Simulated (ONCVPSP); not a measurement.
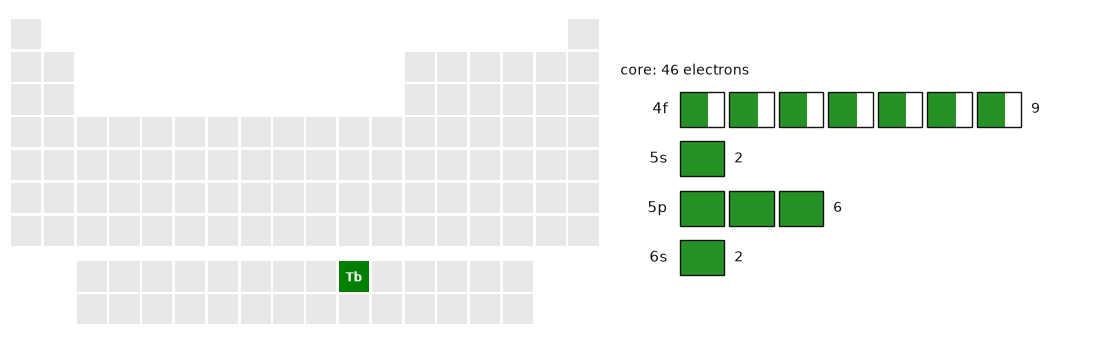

*Left, the place of terbium in the periodic table; right, the valence shells of the reference configuration: a box for each of the 2l + 1 orbitals, shaded by the share of the shell that is filled, with the electron count at the right.*

# Pseudopotential generation for Tb

System: terbium (Tb, Z = 65), core [Kr] 4d10, reference valence 4f9 5s2 5p6 6s2, valence charge 19.
Method: ONCV potential, Wu-Cohen, scalar-relativistic, made with ONCVPSP 4.0.1.

## Input
```
# ATOM AND REFERENCE CONFIGURATION
# atsym  z   nc   nv     iexc    psfile
  Tb 65.00    9    4  -118130      upf
#
#   n    l    f
    1    0    2.00
    2    0    2.00
    2    1    6.00
    3    0    2.00
    3    1    6.00
    3    2   10.00
    4    0    2.00
    4    1    6.00
    4    2   10.00
    4    3    9.00
    5    0    2.00
    5    1    6.00
    6    0    2.00
#
# PSEUDOPOTENTIAL AND OPTIMIZATION
# lmax
    3
#
#   l,   rc,      ep,       ncon, nbas, qcut
    0    1.95    0.00    3    7    6.40
    1    1.50    0.00    5   10    4.90
    2    1.55    0.26    4    9    7.40
    3    0.75    0.00    3    7   24.50
#
# LOCAL POTENTIAL
# lloc, lpopt,  rc(5),   dvloc0
    4    5    0.50    4.00
#
# VANDERBILT-KLEINMAN-BYLANDER PROJECTORs
# l, nproj, debl
    0    2    2.60
    1    1    1.30
    2    2    2.00
    3    3    2.90
#
# MODEL CORE CHARGE
# icmod, fcfact, rcfact
    0    0.00    0.00
#
# LOG DERIVATIVE ANALYSIS
# epsh1, epsh2, depsh
   -3.00    5.00    0.02
#
# OUTPUT GRID
# rlmax, drl
    6.00    0.01
#
# TEST CONFIGURATIONS
# ncnf
    4
# nvcnf
#   n    l    f
    4
    4    3    9.00
    5    0    2.00
    5    1    6.00
    6    0    1.00
#
    4
    4    3    9.00
    5    0    2.00
    5    1    6.00
    6    0    0.00
#
    4
    4    3    8.00
    5    0    2.00
    5    1    6.00
    6    0    0.00
#
    5
    4    3    9.00
    5    0    2.00
    5    1    6.00
    6    0    1.50
    5    2    0.50
#
```

Hardware: 1 CPU thread, shared host.

Launched with:
```bash
oncvpsp.x < Tb.dat > Tb.out
```

## Output (extracts)
```
ONCVPSP  (Optimized Norm-Conservinng Vanderbilt PSeudopotential)
scalar-relativistic version 4.0.1

ONCVPSP  (Optimized Norm-Conservinng Vanderbilt PSeudopotential)
scalar-relativistic version 4.0.1 03/01/2019

While it is not required under the terms of the GNU GPL, it is
suggested that you cite D. R. Hamann, Phys. Rev. B 88, 085117 (2013)
in any publication utilizing these pseudopotentials.

LXC   Exchange
LXC     Wu & Cohen (GGA)
LXC   Correlation
LXC     Perdew, Burke & Ernzerhof (GGA)
LXC     [1] J. P. Perdew, K. Burke, and M. Ernzerhof,  Phys. Rev. Lett. 77, 3865 (1996)

sratom123: lschfb convergence ERROR n,l,iter=   4   3   4
```

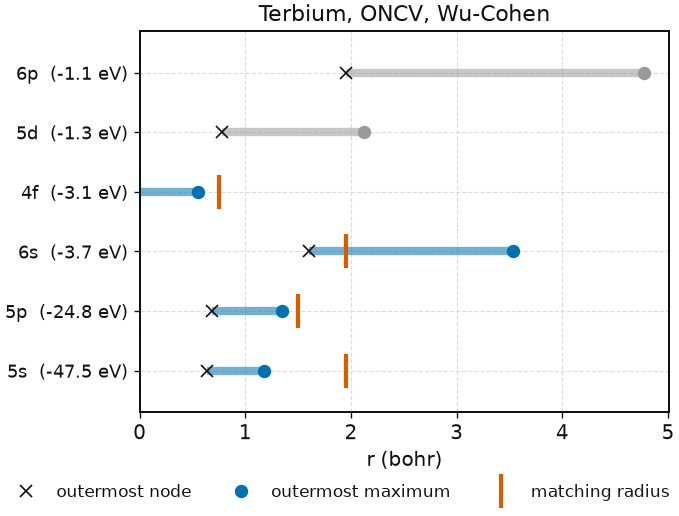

*Outer shells of the all-electron reference atom: each bar runs from the outermost node (or the nucleus) to the outermost maximum of u(r); the tick is the radius chosen for the pseudo-wave. Shells without a tick have no pseudo-wave of their own. Levels, nodes and maxima are from ld1.x, scalar-relativistic.*

- Radii against the shells: 5s: 1.95 bohr, outside the maximum; 5p: 1.50 bohr, outside the maximum; 6s: 1.95 bohr, between node and maximum; 4f: 0.75 bohr, outside the maximum.

## Outcome

```tsv
quantity	value
outcome	refused by the program
```

## What went wrong

The generator stopped with the message “sratom123: lschfb convergence ERROR n,l,iter= 4 3 4”. In words: the all-electron bound-state solver failed for one shell.

Cost: the ONCVPSP run behind this lasted 0.08 s of wall time on one thread (processor not recorded).
